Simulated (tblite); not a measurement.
## C$_{3}$H$_{7}$F$_{3}$OSi: geometry relaxation (part 1 of 4)

C$_{3}$H$_{7}$F$_{3}$OSi, computed with GFN2-xTB geometry optimisation, gas phase (tblite 0.8.0).

It belongs to a series of runs on one base structure; here: Si replaced by C.

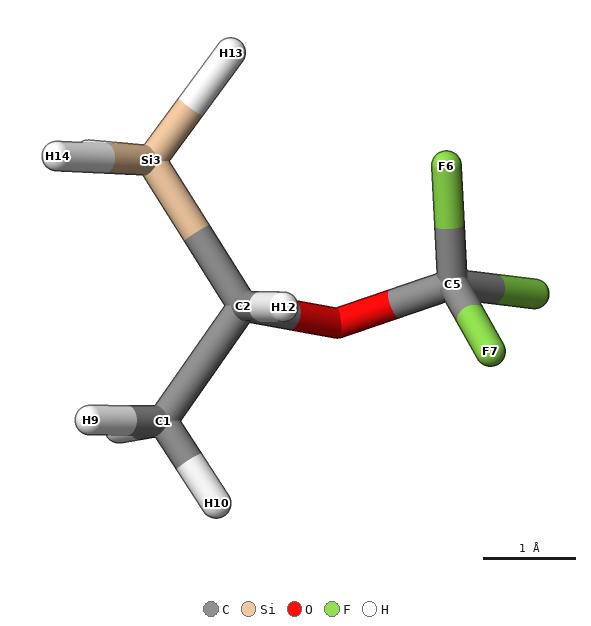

Figure 1. The structure as given in the input (stick view, seen at a tilt; atoms are numbered from 1 in the order of the input).

### Input file
```
{"job": {"kind": "relax", "xc": "GFN2-xTB", "basis": "xTB"}, "charge": 0, "multiplicity": 1}
C     -0.911200    -1.151500     1.050300
C     -0.193200    -0.040000     0.266700
Si    -1.335100     0.823400    -0.974400
O      0.981400    -0.665400    -0.291700
C      2.119800     0.165400    -0.236700
F      1.863400     1.336400    -0.863000
F      2.472200     0.407600     1.031300
F      3.148800    -0.441000    -0.866800
H     -1.798300    -0.769600     1.574700
H     -0.253800    -1.598500     1.797800
H     -1.237700    -1.962100     0.382700
H      0.109700     0.713200     1.009500
H     -0.626100     1.924100    -1.660600
H     -2.503100     1.405700    -0.259000
H     -1.841200    -0.139600    -1.982500
```

The first line tells a small driver script what to run in tblite; the rest is the geometry in Å.

Run as:
```bash
OMP_NUM_THREADS=1 python <driver script> task.json out
```

### The program's output
```
step      E/eV     max force
  0    -816.30391    3.035
  1    -816.54273    0.901
  2    -816.57383    0.774
  3    -816.58447    0.449
  4    -816.59828    0.239
  5    -816.60361    0.309
  6    -816.61209    0.329
  7    -816.61776    0.210
  8    -816.62246    0.137
  9    -816.62492    0.122
 10    -816.62686    0.119
 11    -816.62900    0.122
 12    -816.63136    0.126
 13    -816.63322    0.102
 14    -816.63432    0.094
 15    -816.63503    0.079
 16    -816.63565    0.069
 17    -816.63623    0.067
 18    -816.63682    0.067
 19    -816.63744    0.066
 20    -816.63809    0.063
 21    -816.63869    0.070
 22    -816.63916    0.047
 23    -816.63952    0.050
 24    -816.63985    0.042
 25    -816.64016    0.049
 26    -816.64041    0.040
 27    -816.64059    0.034
 28    -816.64073    0.030
 29    -816.64087    0.030
 30    -816.64100    0.033
 31    -816.64111    0.033
 32    -816.64123    0.033
 33    -816.64139    0.041
 34    -816.64165    0.049
 35    -816.64206    0.056
 36    -816.64253    0.064
 37    -816.64296    0.061
 38    -816.64336    0.057
 39    -816.64378    0.058
 40    -816.64426    0.059
 41    -816.64471    0.054
 42    -816.64510    0.061
 43    -816.64547    0.068
 44    -816.64593    0.064
 45    -816.64649    0.061
 46    -816.64700    0.051
 47    -816.64722    0.068
 48    -816.64748    0.068
 49    -816.64777    0.052
 50    -816.64817    0.030
 51    -816.64842    0.048
 52    -816.64863    0.047
 53    -816.64879    0.031
 54    -816.64894    0.028
 55    -816.64906    0.020
 56    -816.64912    0.022
 57    -816.64917    0.021
 58    -816.64921    0.017
 59    -816.64927    0.016
 60    -816.64934    0.021
 61    -816.64942    0.022
 62    -816.64952    0.026
 63    -816.64963    0.027
 64    -816.64976    0.034
 65    -816.64991    0.042
 66    -816.65008    0.040
 67    -816.65029    0.037
 68    -816.65057    0.041
 69    -816.65106    0.057
 70    -816.65145    0.078
 71    -816.65206    0.108
 72    -816.65293    0.116
 73    -816.65380    0.171
 74    -816.65316    0.136
 75    -816.65501    0.119
 76    -816.65520    0.094
 77    -816.65598    0.068
 78    -816.65672    0.129
 79    -816.65766    0.110
 80    -816.66013    0.103
 81    -816.66062    0.061
 82    -816.66037    0.170
 83    -816.66127    0.034
 84    -816.66148    0.029
 85    -816.66198    0.049
 86    -816.66214    0.038
 87    -816.66251    0.033
 88    -816.66268    0.027
 89    -816.66282    0.028
 90    -816.66292    0.028
 91    -816.66300    0.017
 92    -816.66304    0.014
 93    -816.66307    0.014
 94    -816.66311    0.017
 95    -816.66316    0.016
 96    -816.66320    0.014
 97    -816.66324    0.013
 98    -816.66327    0.014
 99    -816.66331    0.016
100    -816.66335    0.017
101    -816.66342    0.025
102    -816.66355    0.030
103    -816.66371    0.028
104    -816.66385    0.023
105    -816.66394    0.016
106    -816.66399    0.017
107    -816.66402    0.016
108    -816.66407    0.017
109    -816.66413    0.020
110    -816.66416    0.011
111    -816.66419    0.012
112    -816.66421    0.012
113    -816.66423    0.011
114    -816.66425    0.016
115    -816.66427    0.009
```

### Trajectory as extended XYZ (Å, eV, eV/Å), 53 of the 116 frames kept, from step=0 to step=115
```
15
Properties=species:S:1:pos:R:3:forces:R:3 step=0 energy=-816.30391
C    -0.9112   -1.1515    1.0503   -0.3730  -0.2470  -0.0110
C    -0.1932   -0.0400    0.2667   -0.4230  -0.4100   1.1570
Si   -1.3351    0.8234   -0.9744   -0.6210   0.3910  -0.9890
O     0.9814   -0.6654   -0.2917    2.4970   1.7130  -0.2110
C     2.1198    0.1654   -0.2367   -2.0880  -1.9100  -0.6500
F     1.8634    1.3364   -0.8630    0.5750  -0.4580   0.5360
F     2.4722    0.4076    1.0313    0.1020   0.1970  -0.6030
F     3.1488   -0.4410   -0.8668   -0.9080   0.6420   0.6220
H    -1.7983   -0.7696    1.5747    0.3270   0.0340  -0.2730
H    -0.2538   -1.5985    1.7978    0.0530   0.1190  -0.0960
H    -1.2377   -1.9621    0.3827    0.1590   0.3680   0.1140
H     0.1097    0.7132    1.0095    0.1800  -0.0960  -0.0560
H    -0.6261    1.9241   -1.6606   -0.0880  -0.2550   0.1830
H    -2.5031    1.4057   -0.2590    0.4050  -0.2360  -0.0330
H    -1.8412   -0.1396   -1.9825    0.2040   0.1500   0.3100
15
Properties=species:S:1:pos:R:3:forces:R:3 step=2 energy=-816.57383
C    -0.9153   -1.1595    1.0519    0.0520  -0.0530   0.0360
C    -0.2035   -0.0487    0.2918   -0.1050   0.0370   0.0580
Si   -1.3486    0.8324   -0.9986    0.0050   0.0120  -0.1220
O     1.0269   -0.6311   -0.2978   -0.7090  -0.2880  -0.1170
C     2.0737    0.1264   -0.2487    0.1280   0.2720   0.0710
F     1.8800    1.3271   -0.8489    0.2320   0.1040   0.1310
F     2.4752    0.4140    1.0142    0.0460   0.1390  -0.1400
F     3.1247   -0.4267   -0.8519   -0.2250  -0.0380   0.0470
H    -1.7908   -0.7671    1.5674    0.0820   0.0800  -0.1080
H    -0.2530   -1.5954    1.7950    0.0700  -0.0300   0.0520
H    -1.2342   -1.9536    0.3835    0.0220   0.0380  -0.0980
H     0.1153    0.7114    1.0102    0.1010  -0.0150   0.1000
H    -0.6277    1.9176   -1.6559    0.0500  -0.0330   0.0240
H    -2.4912    1.3985   -0.2594    0.1910  -0.1310   0.0350
H    -1.8357   -0.1372   -1.9748    0.0610  -0.0920   0.0300
15
Properties=species:S:1:pos:R:3:forces:R:3 step=4 energy=-816.59828
C    -0.9129   -1.1637    1.0547    0.0120   0.0300  -0.0110
C    -0.2124   -0.0471    0.2986   -0.0420   0.1080  -0.0490
Si   -1.3495    0.8333   -1.0083    0.1280  -0.1020   0.1020
O     1.0024   -0.6334   -0.3056   -0.0170   0.2270  -0.0440
C     2.0632    0.1293   -0.2470   -0.1430  -0.0110  -0.0160
F     1.8962    1.3328   -0.8390    0.0010   0.1540  -0.0120
F     2.4776    0.4231    1.0039   -0.0800   0.0050   0.0880
F     3.1075   -0.4284   -0.8476   -0.0920  -0.2040  -0.0840
H    -1.7854   -0.7618    1.5601   -0.0360   0.0340   0.0090
H    -0.2486   -1.5969    1.7977    0.0390  -0.0420   0.0330
H    -1.2321   -1.9499    0.3774    0.0320   0.0060  -0.0570
H     0.1225    0.7097    1.0166    0.0220  -0.0500   0.0510
H    -0.6241    1.9151   -1.6542    0.0990   0.0360  -0.0370
H    -2.4778    1.3893   -0.2568    0.0450  -0.0510   0.0740
H    -1.8310   -0.1434   -1.9723    0.0330  -0.1410  -0.0470
15
Properties=species:S:1:pos:R:3:forces:R:3 step=7 energy=-816.61776
C    -0.9095   -1.1643    1.0565   -0.0280   0.0440  -0.0120
C    -0.2238   -0.0352    0.3054    0.0960  -0.0230   0.0790
Si   -1.3375    0.8246   -1.0118   -0.0320   0.0290  -0.0440
O     0.9753   -0.6081   -0.3215    0.1460   0.1380  -0.0620
C     2.0432    0.1363   -0.2491    0.0980   0.0820  -0.0480
F     1.9134    1.3546   -0.8299   -0.0370  -0.0130  -0.0590
F     2.4672    0.4301    1.0019   -0.1340  -0.1380   0.0290
F     3.0720   -0.4542   -0.8517   -0.0880  -0.0570  -0.0360
H    -1.7836   -0.7538    1.5540   -0.0290  -0.0790   0.0550
H    -0.2420   -1.6017    1.8011   -0.0780   0.0400  -0.0880
H    -1.2247   -1.9435    0.3656    0.0420   0.0390   0.0410
H     0.1312    0.7032    1.0306   -0.0670   0.0490   0.0590
H    -0.6087    1.9138   -1.6557    0.0290  -0.0740   0.0040
H    -2.4577    1.3727   -0.2445   -0.0160  -0.0120   0.0310
H    -1.8193   -0.1664   -1.9729    0.0980  -0.0240   0.0500
15
Properties=species:S:1:pos:R:3:forces:R:3 step=9 energy=-816.62492
C    -0.9097   -1.1611    1.0560   -0.0100   0.0220  -0.0090
C    -0.2224   -0.0302    0.3108    0.0070   0.0290   0.0200
Si   -1.3334    0.8218   -1.0130   -0.0590   0.0450  -0.0050
O     0.9719   -0.5898   -0.3313   -0.0670  -0.0620  -0.0420
C     2.0418    0.1446   -0.2526    0.0270   0.0150  -0.0180
F     1.9172    1.3640   -0.8312    0.0770  -0.0150  -0.0300
F     2.4543    0.4237    1.0047   -0.0220  -0.0750  -0.0310
F     3.0546   -0.4692   -0.8571    0.0370   0.0790  -0.0130
H    -1.7856   -0.7559    1.5558   -0.0090  -0.0720   0.0290
H    -0.2439   -1.6016    1.7976   -0.0370   0.0230  -0.0300
H    -1.2193   -1.9391    0.3631    0.0090   0.0210   0.0090
H     0.1300    0.7037    1.0401   -0.0480   0.0750   0.0590
H    -0.6000    1.9091   -1.6567    0.0070  -0.0830   0.0050
H    -2.4516    1.3658   -0.2374   -0.0150  -0.0060  -0.0100
H    -1.8084   -0.1779   -1.9707    0.1020   0.0050   0.0670
15
Properties=species:S:1:pos:R:3:forces:R:3 step=11 energy=-816.62900
C    -0.9109   -1.1573    1.0548    0.0030   0.0050  -0.0020
C    -0.2211   -0.0250    0.3147   -0.0840   0.0790  -0.0160
Si   -1.3352    0.8234   -1.0126    0.0160  -0.0070   0.0870
O     0.9683   -0.5831   -0.3389   -0.0960  -0.0130   0.0020
C     2.0420    0.1483   -0.2564   -0.0810  -0.0870  -0.0240
F     1.9241    1.3673   -0.8347    0.0870   0.0010   0.0090
F     2.4457    0.4139    1.0045    0.0380  -0.0100  -0.0270
F     3.0500   -0.4709   -0.8614    0.0920   0.0790  -0.0170
H    -1.7880   -0.7628    1.5595   -0.0210  -0.0220   0.0080
H    -0.2477   -1.5998    1.7936    0.0390  -0.0110   0.0420
H    -1.2160   -1.9355    0.3626   -0.0140  -0.0010  -0.0470
H     0.1252    0.7097    1.0489   -0.0110   0.0170  -0.0040
H    -0.5949    1.9007   -1.6573    0.0240  -0.0180  -0.0240
H    -2.4510    1.3625   -0.2346   -0.0530   0.0190  -0.0080
H    -1.7950   -0.1835   -1.9647    0.0620  -0.0310   0.0220
15
Properties=species:S:1:pos:R:3:forces:R:3 step=13 energy=-816.63322
C    -0.9120   -1.1532    1.0539   -0.0010  -0.0300   0.0280
C    -0.2259   -0.0141    0.3204   -0.0670   0.0090   0.0180
Si   -1.3368    0.8253   -1.0079    0.0290  -0.0140   0.0670
O     0.9561   -0.5746   -0.3490   -0.0140   0.0800   0.0150
C     2.0367    0.1476   -0.2628   -0.0350  -0.0550  -0.0110
F     1.9396    1.3712   -0.8370    0.0030  -0.0110   0.0350
F     2.4377    0.4018    1.0011    0.0360   0.0060  -0.0060
F     3.0478   -0.4679   -0.8671    0.0390  -0.0040  -0.0170
H    -1.7918   -0.7723    1.5638   -0.0260   0.0130  -0.0090
H    -0.2493   -1.5982    1.7914    0.0640  -0.0110   0.0420
H    -1.2125   -1.9303    0.3581   -0.0100   0.0120  -0.0560
H     0.1194    0.7177    1.0594    0.0240  -0.0270  -0.0560
H    -0.5867    1.8889   -1.6594    0.0250   0.0330  -0.0340
H    -2.4531    1.3592   -0.2314   -0.0900   0.0470  -0.0110
H    -1.7737   -0.1931   -1.9554    0.0220  -0.0490  -0.0040
15
Properties=species:S:1:pos:R:3:forces:R:3 step=15 energy=-816.63503
C    -0.9123   -1.1535    1.0554    0.0000  -0.0260   0.0260
C    -0.2312   -0.0097    0.3243    0.0100  -0.0410   0.0270
Si   -1.3367    0.8260   -1.0035   -0.0330   0.0260  -0.0160
O     0.9487   -0.5678   -0.3531    0.0200   0.0260  -0.0140
C     2.0337    0.1456   -0.2657    0.0410   0.0290   0.0140
F     1.9466    1.3725   -0.8357   -0.0320   0.0020   0.0200
F     2.4366    0.3971    0.9989    0.0230  -0.0150   0.0080
F     3.0478   -0.4670   -0.8702   -0.0340  -0.0430  -0.0070
H    -1.7945   -0.7755    1.5648   -0.0070  -0.0030  -0.0070
H    -0.2466   -1.5980    1.7925    0.0200   0.0000   0.0000
H    -1.2113   -1.9271    0.3532    0.0080   0.0230  -0.0120
H     0.1186    0.7198    1.0613    0.0250  -0.0050  -0.0180
H    -0.5820    1.8854   -1.6619   -0.0040   0.0080  -0.0040
H    -2.4584    1.3601   -0.2310   -0.0580   0.0360  -0.0390
H    -1.7632   -0.1998   -1.9512    0.0210  -0.0180   0.0220
15
Properties=species:S:1:pos:R:3:forces:R:3 step=18 energy=-816.63682
C    -0.9122   -1.1559    1.0591    0.0220   0.0320  -0.0270
C    -0.2346   -0.0092    0.3293    0.0270   0.0340  -0.0350
Si   -1.3408    0.8297   -1.0001   -0.0180   0.0050  -0.0070
O     0.9449   -0.5593   -0.3581   -0.0080  -0.0440   0.0050
C     2.0348    0.1465   -0.2664   -0.0180   0.0060   0.0090
F     1.9490    1.3748   -0.8320    0.0130   0.0250   0.0170
F     2.4395    0.3905    0.9987    0.0250  -0.0120   0.0020
F     3.0439   -0.4718   -0.8743   -0.0420  -0.0100   0.0000
H    -1.7977   -0.7796    1.5652    0.0260  -0.0200   0.0060
H    -0.2417   -1.5985    1.7939   -0.0250  -0.0140  -0.0120
H    -1.2092   -1.9218    0.3477    0.0160  -0.0120   0.0270
H     0.1212    0.7212    1.0610    0.0110   0.0060   0.0280
H    -0.5790    1.8831   -1.6644   -0.0330  -0.0130   0.0240
H    -2.4718    1.3664   -0.2375   -0.0030   0.0120  -0.0660
H    -1.7507   -0.2080   -1.9441    0.0070   0.0070   0.0290
15
Properties=species:S:1:pos:R:3:forces:R:3 step=20 energy=-816.63809
C    -0.9103   -1.1551    1.0599    0.0160   0.0340  -0.0360
C    -0.2347   -0.0060    0.3309   -0.0080   0.0560  -0.0170
Si   -1.3459    0.8332   -0.9981    0.0410  -0.0360   0.0320
O     0.9420   -0.5553   -0.3619   -0.0210   0.0080   0.0410
C     2.0343    0.1477   -0.2664   -0.0460  -0.0390  -0.0100
F     1.9520    1.3786   -0.8275    0.0250   0.0000   0.0330
F     2.4436    0.3833    0.9987    0.0050  -0.0050  -0.0100
F     3.0368   -0.4766   -0.8779    0.0000   0.0130  -0.0190
H    -1.7980   -0.7850    1.5663    0.0290   0.0000   0.0090
H    -0.2403   -1.5998    1.7935   -0.0160  -0.0080  -0.0120
H    -1.2057   -1.9184    0.3458    0.0160  -0.0310   0.0160
H     0.1240    0.7231    1.0633    0.0030  -0.0050   0.0130
H    -0.5793    1.8799   -1.6643   -0.0240   0.0160   0.0120
H    -2.4833    1.3727   -0.2488    0.0010   0.0070  -0.0500
H    -1.7395   -0.2143   -1.9354   -0.0210  -0.0100  -0.0010
15
Properties=species:S:1:pos:R:3:forces:R:3 step=22 energy=-816.63916
C    -0.9076   -1.1527    1.0584   -0.0120  -0.0080   0.0000
C    -0.2350   -0.0006    0.3319   -0.0180   0.0060   0.0400
Si   -1.3480    0.8342   -0.9955    0.0370  -0.0280   0.0070
O     0.9378   -0.5522   -0.3625   -0.0060   0.0340   0.0230
C     2.0318    0.1470   -0.2665    0.0030  -0.0220  -0.0060
F     1.9559    1.3817   -0.8211    0.0050  -0.0200   0.0220
F     2.4478    0.3771    0.9979   -0.0170  -0.0180  -0.0020
F     3.0298   -0.4801   -0.8821    0.0180   0.0130  -0.0360
H    -1.7960   -0.7892    1.5675    0.0090   0.0220   0.0080
H    -0.2401   -1.6013    1.7921    0.0100   0.0140  -0.0170
H    -1.2015   -1.9174    0.3453    0.0140  -0.0170  -0.0070
H     0.1270    0.7244    1.0663   -0.0050   0.0090   0.0110
H    -0.5817    1.8786   -1.6631   -0.0090   0.0350   0.0000
H    -2.4927    1.3785   -0.2624    0.0020   0.0000  -0.0270
H    -1.7318   -0.2201   -1.9280   -0.0310  -0.0200  -0.0170
```

The GFN2-xTB geometry optimisation behind this (15 atoms in its input) took 1.2 s on one thread of Arm Neoverse N1, with a peak memory of 0.18 GiB. The host was shared with other jobs, which can slow a run.
